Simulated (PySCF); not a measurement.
## Geometry relaxation, with input and output: CH3BO (charge +1) (part 1 of 3)

System: CH3BO (Borane carbonyl), charge +1, multiplicity 2.
Method: HF/3-21G, UHF (PySCF 2.14.0).

The atoms were displaced at random from an optimised geometry. The geometry is that of the parent species in another charge or spin state.

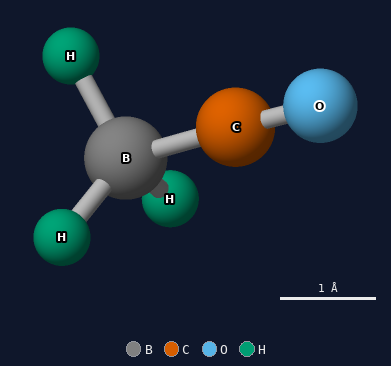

Fig. 1: The input geometry (ball-and-stick view, seen at a tilt).

**Input file (calc.py)**
```python
import numpy
from pyscf import gto, scf, symm
from pyscf.hessian import thermo
from pyscf.geomopt.geometric_solver import kernel as optimise

mol = gto.Mole()
mol.atom = 'input.xyz'
mol.charge = 1
mol.basis = '3-21g'
mol.spin = 1
mol.max_memory = 1860
mol.verbose = 3
mol.build()

myscf = scf.UHF(mol)
myscf.conv_tol = 1e-10
myscf = myscf.newton()
converged, mol_eq = optimise(myscf, maxsteps=80)
print('converged:', converged)
print(mol_eq.tostring())

myscf.reset(mol_eq)
mol = mol_eq
myscf.kernel()
energy = myscf.e_tot
print('Final energy', energy)
hess = myscf.Hessian().kernel()
modes = thermo.harmonic_analysis(mol, hess)
print('frequencies (1/cm)', numpy.round(modes['freq_wavenumber'], 1))
symm.geom.TOLERANCE = 1e-3  # for the symmetry number
th = thermo.thermo(myscf, modes['freq_au'], 298.15, 101325)
thermo.dump_thermo(mol, th)
```

**File input.xyz**
```
6
CH3BO
B     -0.268843     0.405486    -0.188826
C      0.495295    -0.733202     0.360878
O      1.074665    -1.615154     0.756704
H     -1.454577     0.150345    -0.060560
H      0.059203     0.494573    -1.356444
H      0.108045     1.385965     0.457269
```

Launch command:
```bash
OMP_NUM_THREADS=1 python calc.py
```

**The program's output**
```
#|     Arguments passed to driver run_optimizer():      |#
customengine              <pyscf.geomopt.geometric_solver.PySCFEngine object>
maxiter                   80
----------------------------------------------------------
Custom engine selected.
Bonds will be generated from interatomic distances less than 1.20 times sum of covalent radii
18 internal coordinates being used (instead of 18 Cartesians)
Internal coordinate system (atoms numbered from 1):
Distance 1-2
Distance 1-4
Distance 1-5
Distance 1-6
Distance 2-3
Angle 2-1-4
Angle 2-1-5
Angle 2-1-6
Angle 4-1-5
Angle 4-1-6
Angle 5-1-6
LinearAngleX 1-2-3
LinearAngleY 1-2-3
Translation-X 1-6
Translation-Y 1-6
Translation-Z 1-6
Rotation-A 1-6
Rotation-B 1-6
Rotation-C 1-6
<class 'geometric.internal.Distance'> : 5
<class 'geometric.internal.Angle'> : 6
<class 'geometric.internal.LinearAngle'> : 2
<class 'geometric.internal.TranslationX'> : 1
<class 'geometric.internal.TranslationY'> : 1
<class 'geometric.internal.TranslationZ'> : 1
<class 'geometric.internal.RotationA'> : 1
<class 'geometric.internal.RotationB'> : 1
<class 'geometric.internal.RotationC'> : 1
> ===== Optimization Info: ====
> Job type: Energy minimization
> Maximum number of optimization cycles: 80
> Initial / maximum trust radius (Angstrom): 0.100 / 0.300
> Convergence Criteria:
> Will converge when all 5 criteria are reached:
>  |Delta-E| < 1.00e-06
>  RMS-Grad  < 3.00e-04
>  Max-Grad  < 4.50e-04
>  RMS-Disp  < 1.20e-03
>  Max-Disp  < 1.80e-03
> === End Optimization Info ===

Geometry optimization cycle 1
Cartesian coordinates (Angstrom)
 Atom        New coordinates             dX        dY        dZ
   B  -0.268843   0.405486  -0.188826    0.000000  0.000000  0.000000
   C   0.495295  -0.733202   0.360878    0.000000  0.000000  0.000000
   O   1.074665  -1.615154   0.756704   -0.000000  0.000000  0.000000
   H  -1.454577   0.150345  -0.060560    0.000000  0.000000  0.000000
   H   0.059203   0.494573  -1.356444    0.000000  0.000000  0.000000
   H   0.108045   1.385965   0.457269    0.000000 -0.000000  0.000000

WARN: Mole.unit (angstrom) is changed to Bohr

WARN: HOMO -0.379315848985638 >= LUMO -0.379315848985638

converged SCF energy = -137.927157585887  <S^2> = 0.79640614  2S+1 = 2.0458799
--------------- SecondOrderUHF_Scanner gradients ---------------
         x                y                z
0 B     0.0569310679    -0.0274093539    -0.0929915686
1 C    -0.0530761933     0.0859661716    -0.0292008318
2 O     0.0168548874    -0.0268601942     0.0077385087
3 H    -0.0078471739    -0.0011961588     0.0261748500
4 H    -0.0055824397    -0.0249807874     0.0562987241
5 H    -0.0072801483    -0.0055196772     0.0319803176
----------------------------------------------
cycle 1: E = -137.927157586  dE = -137.927  norm(grad) = 0.174483
Step    0 : Gradient = 7.123e-02/1.124e-01 (rms/max) Energy = -137.9271575859
Hessian Eigenvalues: 5.00000e-02 5.00000e-02 5.00000e-02 ... 2.50000e-01 3.48697e-01 1.52050e+00

Geometry optimization cycle 2
Cartesian coordinates (Angstrom)
 Atom        New coordinates             dX        dY        dZ
   B  -0.287142   0.397267  -0.114981   -0.018299 -0.008219  0.073845
   C   0.536400  -0.822170   0.415768    0.041105 -0.088968  0.054890
   O   1.119112  -1.694984   0.796514    0.044447 -0.079830  0.039810
   H  -1.466788   0.165146  -0.123200   -0.012211  0.014801 -0.062640
   H   0.002413   0.603092  -1.374873   -0.056790  0.108519 -0.018429
   H   0.109794   1.439662   0.369793    0.001749  0.053697 -0.087476
converged SCF energy = -137.960196813858  <S^2> = 0.77129752  2S+1 = 2.0211853
--------------- SecondOrderUHF_Scanner gradients ---------------
         x                y                z
0 B     0.0287022529    -0.0114579374    -0.0514529644
1 C    -0.0222552826     0.0325673152    -0.0091252686
2 O     0.0092554489    -0.0134845425     0.0040270898
3 H    -0.0068395751     0.0033733069     0.0152328662
4 H    -0.0010345369    -0.0137419339     0.0222650793
5 H    -0.0078283072     0.0027437917     0.0190531977
----------------------------------------------
cycle 2: E = -137.960196814  dE = -0.0330392  norm(grad) = 0.0832653
Step    1 : Displace = 9.881e-02/1.239e-01 (rms/max) Trust = 1.000e-01 (=) Grad = 3.399e-02/6.002e-02 (rms/max) E (change) = -137.9601968139 (-3.304e-02) Quality = 1.127
Hessian Eigenvalues: 5.00000e-02 5.00000e-02 5.00000e-02 ... 2.50261e-01 3.52733e-01 1.50264e+00

Geometry optimization cycle 3
Cartesian coordinates (Angstrom)
 Atom        New coordinates             dX        dY        dZ
   B  -0.351327   0.407389   0.039781   -0.064185  0.010123  0.154762
   C   0.552391  -0.870435   0.471457    0.015992 -0.048265  0.055689
   O   1.154351  -1.738738   0.792771    0.035239 -0.043754 -0.003743
   H  -1.461886   0.138040  -0.255165    0.004902 -0.027106 -0.131965
   H  -0.060210   0.697158  -1.289579   -0.062623  0.094066  0.085293
   H   0.180469   1.454598   0.209756    0.070676  0.014937 -0.160037
converged SCF energy = -137.972151014035  <S^2> = 0.76918609  2S+1 = 2.0190949
--------------- SecondOrderUHF_Scanner gradients ---------------
         x                y                z
0 B    -0.0004104016     0.0010955146     0.0083323360
1 C     0.0101485515    -0.0133655674    -0.0001870783
2 O    -0.0088806819     0.0127058999    -0.0034693081
3 H     0.0031535928     0.0030438462    -0.0046229192
4 H    -0.0013463579    -0.0009944526     0.0067001506
5 H    -0.0026647030    -0.0024852407    -0.0067531809
----------------------------------------------
cycle 3: E = -137.972151014  dE = -0.0119542  norm(grad) = 0.0274219
Step    2 : Displace = 1.330e-01/1.754e-01 (rms/max) Trust = 1.414e-01 (+) Grad = 1.119e-02/1.678e-02 (rms/max) E (change) = -137.9721510140 (-1.195e-02) Quality = 0.875
Hessian Eigenvalues: 5.00000e-02 5.00000e-02 5.00000e-02 ... 2.50776e-01 3.48849e-01 1.52119e+00

Geometry optimization cycle 4
Cartesian coordinates (Angstrom)
 Atom        New coordinates             dX        dY        dZ
   B  -0.329827   0.401170  -0.023875    0.021500 -0.006219 -0.063656
   C   0.550168  -0.866325   0.469429   -0.002224  0.004110 -0.002028
   O   1.141464  -1.734599   0.825750   -0.012887  0.004139  0.032978
   H  -1.467690   0.124183  -0.207129   -0.005804 -0.013857  0.048036
   H  -0.059157   0.719656  -1.360008    0.001053  0.022497 -0.070428
   H   0.178830   1.443927   0.264854   -0.001639 -0.010671  0.055098
converged SCF energy = -137.973325197709  <S^2> = 0.76836737  2S+1 = 2.0182838
--------------- SecondOrderUHF_Scanner gradients ---------------
         x                y                z
0 B     0.0055329029    -0.0019708694    -0.0089128734
1 C    -0.0014836230     0.0013707154     0.0009814095
2 O    -0.0003281352     0.0006646050    -0.0005833326
3 H    -0.0008710392     0.0010854039     0.0017918962
4 H    -0.0011857403    -0.0014506073     0.0047621560
5 H    -0.0016643652     0.0003007524     0.0019607445
----------------------------------------------
cycle 4: E = -137.973325198  dE = -0.00117418  norm(grad) = 0.0125662
Step    3 : Displace = 5.314e-02/7.339e-02 (rms/max) Trust = 2.000e-01 (+) Grad = 5.130e-03/1.067e-02 (rms/max) E (change) = -137.9733251977 (-1.174e-03) Quality = 0.652
Hessian Eigenvalues: 5.00000e-02 5.00000e-02 5.00000e-02 ... 2.61489e-01 3.49010e-01 1.50154e+00

Geometry optimization cycle 5
Cartesian coordinates (Angstrom)
 Atom        New coordinates             dX        dY        dZ
   B  -0.337745   0.404387  -0.010227   -0.007918  0.003216  0.013648
   C   0.549909  -0.868187   0.474216   -0.000258 -0.001862  0.004788
   O   1.143662  -1.737564   0.825230    0.002198 -0.002965 -0.000520
   H  -1.468818   0.117880  -0.215746   -0.001128 -0.006304 -0.008617
   H  -0.060978   0.726232  -1.359853   -0.001821  0.006576  0.000155
   H   0.187757   1.445265   0.255402    0.008927  0.001338 -0.009453
converged SCF energy = -137.973633381363  <S^2> = 0.7686065  2S+1 = 2.0185207
--------------- SecondOrderUHF_Scanner gradients ---------------
         x                y                z
0 B     0.0027805696    -0.0016843003    -0.0045038673
1 C    -0.0013744995     0.0015179320     0.0003092134
2 O     0.0003902838    -0.0004991815     0.0000674083
3 H    -0.0004891022     0.0003165557     0.0002379326
4 H    -0.0011417085    -0.0003225972     0.0035818027
5 H    -0.0001655431     0.0006715913     0.0003075103
----------------------------------------------
cycle 5: E = -137.973633381  dE = -0.000308184  norm(grad) = 0.0071242
Step    4 : Displace = 1.026e-02/1.621e-02 (rms/max) Trust = 2.000e-01 (=) Grad = 2.908e-03/5.555e-03 (rms/max) E (change) = -137.9736333814 (-3.082e-04) Quality = 1.418
Hessian Eigenvalues: 5.00000e-02 5.00000e-02 5.00000e-02 ... 2.73846e-01 3.47374e-01 1.50876e+00

Geometry optimization cycle 6
Cartesian coordinates (Angstrom)
 Atom        New coordinates             dX        dY        dZ
   B  -0.346254   0.410013   0.002299   -0.008509  0.005626  0.012527
   C   0.549359  -0.868227   0.476781   -0.000550 -0.000040  0.002564
   O   1.145283  -1.738414   0.821697    0.001621 -0.000851 -0.003532
   H  -1.470887   0.114950  -0.217462   -0.002069 -0.002930 -0.001716
   H  -0.054843   0.723702  -1.367971    0.006135 -0.002530 -0.008118
   H   0.191130   1.445989   0.253677    0.003373  0.000724 -0.001725
converged SCF energy = -137.973795995929  <S^2> = 0.76859846  2S+1 = 2.0185128
--------------- SecondOrderUHF_Scanner gradients ---------------
         x                y                z
0 B     0.0003503762    -0.0006682988    -0.0016127400
1 C    -0.0005293731     0.0007248035     0.0000612777
2 O     0.0001415329    -0.0002825933     0.0001398180
3 H     0.0001331085    -0.0003621513    -0.0005391739
4 H    -0.0008758674     0.0003416477     0.0027901848
5 H     0.0007802229     0.0002465922    -0.0008393666
----------------------------------------------
cycle 6: E = -137.973795996  dE = -0.000162615  norm(grad) = 0.00381861
Step    5 : Displace = 8.395e-03/1.629e-02 (rms/max) Trust = 2.828e-01 (+) Grad = 1.559e-03/2.944e-03 (rms/max) E (change) = -137.9737959959 (-1.626e-04) Quality = 1.396
Hessian Eigenvalues: 4.02067e-02 5.00000e-02 5.00000e-02 ... 3.46822e-01 3.65387e-01 1.50751e+00

Geometry optimization cycle 7
Cartesian coordinates (Angstrom)
 Atom        New coordinates             dX        dY        dZ
   B  -0.354588   0.417766   0.013487   -0.008334  0.007753  0.011188
   C   0.548976  -0.867347   0.477532   -0.000384  0.000880  0.000751
   O   1.147274  -1.738540   0.815524    0.001991 -0.000125 -0.006173
   H  -1.474782   0.116342  -0.212595   -0.003896  0.001392  0.004867
   H  -0.041274   0.711285  -1.386728    0.013569 -0.012417 -0.018757
   H   0.188183   1.448507   0.261802   -0.002947  0.002518  0.008125
converged SCF energy = -137.973960507007  <S^2> = 0.76816618  2S+1 = 2.0180844
--------------- SecondOrderUHF_Scanner gradients ---------------
         x                y                z
0 B    -0.0014528717     0.0004015387    -0.0005498794
1 C     0.0000817350     0.0002345417    -0.0001747858
2 O    -0.0000027574    -0.0002046042     0.0002222115
3 H     0.0004567316    -0.0009088664    -0.0006154324
4 H    -0.0004730935     0.0005420722     0.0023168354
5 H     0.0013902560    -0.0000646820    -0.0011989493
----------------------------------------------
cycle 7: E = -137.973960507  dE = -0.000164511  norm(grad) = 0.00366486
Step    6 : Displace = 1.359e-02/2.562e-02 (rms/max) Trust = 3.000e-01 (+) Grad = 1.496e-03/2.426e-03 (rms/max) E (change) = -137.9739605070 (-1.645e-04) Quality = 1.634
Hessian Eigenvalues: 1.42359e-02 5.00000e-02 5.00000e-02 ... 3.45044e-01 3.65837e-01 1.50708e+00

Geometry optimization cycle 8
Cartesian coordinates (Angstrom)
 Atom        New coordinates             dX        dY        dZ
   B  -0.370626   0.436703   0.036843   -0.016037  0.018937  0.023356
   C   0.548866  -0.864583   0.477044   -0.000110  0.002764 -0.000488
   O   1.153062  -1.738125   0.797522    0.005788  0.000414 -0.018002
   H  -1.484432   0.128338  -0.195982   -0.009649  0.011996  0.016613
   H  -0.004419   0.668462  -1.440039    0.036854 -0.042823 -0.053311
   H   0.171337   1.457218   0.293634   -0.016846  0.008710  0.031832
converged SCF energy = -137.974295711559  <S^2> = 0.76578256  2S+1 = 2.0157208
--------------- SecondOrderUHF_Scanner gradients ---------------
         x                y                z
0 B    -0.0035392963     0.0031087636    -0.0008530877
1 C     0.0011938023    -0.0008804012    -0.0004392029
2 O    -0.0002012559    -0.0000379047     0.0002876890
3 H     0.0007955991    -0.0014444994    -0.0001031042
4 H     0.0001517235     0.0001767212     0.0021376865
5 H     0.0015994273    -0.0009226796    -0.0010299807
----------------------------------------------
cycle 8: E = -137.974295712  dE = -0.000335205  norm(grad) = 0.00610419
Step    7 : Displace = 3.966e-02/7.624e-02 (rms/max) Trust = 3.000e-01 (=) Grad = 2.492e-03/4.787e-03 (rms/max) E (change) = -137.9742957116 (-3.352e-04) Quality = 1.489
Hessian Eigenvalues: 7.20871e-03 5.00000e-02 5.00000e-02 ... 3.27884e-01 3.53643e-01 1.50719e+00

Geometry optimization cycle 9
Cartesian coordinates (Angstrom)
 Atom        New coordinates             dX        dY        dZ
   B  -0.385431   0.457655   0.064782   -0.014806  0.020952  0.027940
   C   0.549327  -0.861074   0.476328    0.000460  0.003509 -0.000716
   O   1.161133  -1.737301   0.773668    0.008071  0.000824 -0.023854
   H  -1.494788   0.149603  -0.176819   -0.010356  0.021265  0.019163
   H   0.038442   0.608561  -1.509708    0.042862 -0.059901 -0.069670
   H   0.145105   1.470569   0.340771   -0.026232  0.013351  0.047137
converged SCF energy = -137.974560202312  <S^2> = 0.76170461  2S+1 = 2.0116706
--------------- SecondOrderUHF_Scanner gradients ---------------
         x                y                z
0 B    -0.0037513656     0.0058523552    -0.0021869492
1 C     0.0021892377    -0.0023808220    -0.0003970440
2 O    -0.0001960746     0.0000811739     0.0002558296
3 H     0.0006811049    -0.0012444272     0.0004831513
4 H     0.0003480195    -0.0006436217     0.0020297383
5 H     0.0007290781    -0.0016646582    -0.0001847260
----------------------------------------------
cycle 9: E = -137.974560202  dE = -0.000264491  norm(grad) = 0.00860655
Step    8 : Displace = 5.223e-02/9.987e-02 (rms/max) Trust = 3.000e-01 (=) Grad = 3.514e-03/7.287e-03 (rms/max) E (change) = -137.9745602023 (-2.645e-04) Quality = 1.280
Hessian Eigenvalues: 6.10536e-03 5.00000e-02 5.00000e-02 ... 3.11726e-01 3.65177e-01 1.50722e+00

Geometry optimization cycle 10
Cartesian coordinates (Angstrom)
 Atom        New coordinates             dX        dY        dZ
   B  -0.387114   0.461529   0.077031   -0.001682  0.003874  0.012249
   C   0.549524  -0.860410   0.478812    0.000198  0.000664  0.002484
   O   1.164361  -1.737728   0.766291    0.003229 -0.000427 -0.007377
   H  -1.496740   0.160002  -0.170435   -0.001952  0.010399  0.006384
   H   0.050601   0.588003  -1.545930    0.012158 -0.020558 -0.036221
   H   0.133155   1.476617   0.363252   -0.011950  0.006049  0.022481
converged SCF energy = -137.974696114403  <S^2> = 0.76001676  2S+1 = 2.0099918
--------------- SecondOrderUHF_Scanner gradients ---------------
         x                y                z
0 B    -0.0028233318     0.0048046366    -0.0027850166
1 C     0.0020614813    -0.0025851140     0.0000436632
2 O    -0.0000505973     0.0000246408     0.0001215356
3 H     0.0002132816    -0.0007518548     0.0005932575
4 H     0.0002154015    -0.0007733026     0.0015074468
5 H     0.0003837646    -0.0007190060     0.0005191136
----------------------------------------------
cycle 10: E = -137.974696114  dE = -0.000135912  norm(grad) = 0.00738767
Step    9 : Displace = 2.220e-02/4.297e-02 (rms/max) Trust = 3.000e-01 (=) Grad = 3.016e-03/6.230e-03 (rms/max) E (change) = -137.9746961144 (-1.359e-04) Quality = 1.538
Hessian Eigenvalues: 6.05548e-03 5.00000e-02 5.00000e-02 ... 3.08310e-01 3.80690e-01 1.50728e+00

Geometry optimization cycle 11
Cartesian coordinates (Angstrom)
 Atom        New coordinates             dX        dY        dZ
   B  -0.382387   0.457318   0.090861    0.004726 -0.004211  0.013830
   C   0.549111  -0.860137   0.485413   -0.000413  0.000273  0.006601
   O   1.166247  -1.738514   0.764227    0.001885 -0.000786 -0.002065
   H  -1.493610   0.170357  -0.167435    0.003130  0.010355  0.003000
   H   0.052401   0.580128  -1.586859    0.001800 -0.007875 -0.040929
   H   0.122027   1.478860   0.382814   -0.011128  0.002243  0.019562
converged SCF energy = -137.974850850124  <S^2> = 0.75868714  2S+1 = 2.0086684
--------------- SecondOrderUHF_Scanner gradients ---------------
         x                y                z
0 B    -0.0002777936     0.0016550442    -0.0023970639
1 C     0.0009414021    -0.0015748217     0.0006472501
2 O     0.0001612082    -0.0000831820    -0.0001184671
3 H    -0.0003435624     0.0001885380     0.0003813249
4 H    -0.0001396098    -0.0005328328     0.0006092961
5 H    -0.0003416445     0.0003472544     0.0008776599
----------------------------------------------
cycle 11: E = -137.97485085  dE = -0.000154736  norm(grad) = 0.00379152
Step   10 : Displace = 2.106e-02/4.157e-02 (rms/max) Trust = 3.000e-01 (=) Grad = 1.548e-03/2.926e-03 (rms/max) E (change) = -137.9748508501 (-1.547e-04) Quality = 1.260
Hessian Eigenvalues: 5.75407e-03 5.00000e-02 5.00000e-02 ... 3.06858e-01 3.74097e-01 1.50741e+00

Geometry optimization cycle 12
Cartesian coordinates (Angstrom)
 Atom        New coordinates             dX        dY        dZ
   B  -0.380863   0.454061   0.098313    0.001525 -0.003257  0.007453
   C   0.547937  -0.859044   0.488111   -0.001174  0.001093  0.002699
   O   1.165718  -1.737744   0.764171   -0.000529  0.000770 -0.000056
   H  -1.491243   0.171841  -0.167165    0.002367  0.001484  0.000270
   H   0.052010   0.581503  -1.600493   -0.000391  0.001375 -0.013634
   H   0.120229   1.477396   0.386084   -0.001798 -0.001465  0.003269
converged SCF energy = -137.974891218529  <S^2> = 0.75834784  2S+1 = 2.0083305
```

The PySCF run behind this (6 atoms in its input) needed 6.3 s of wall time on one thread of Arm Neoverse V1. The host was shared, so the time is rough.
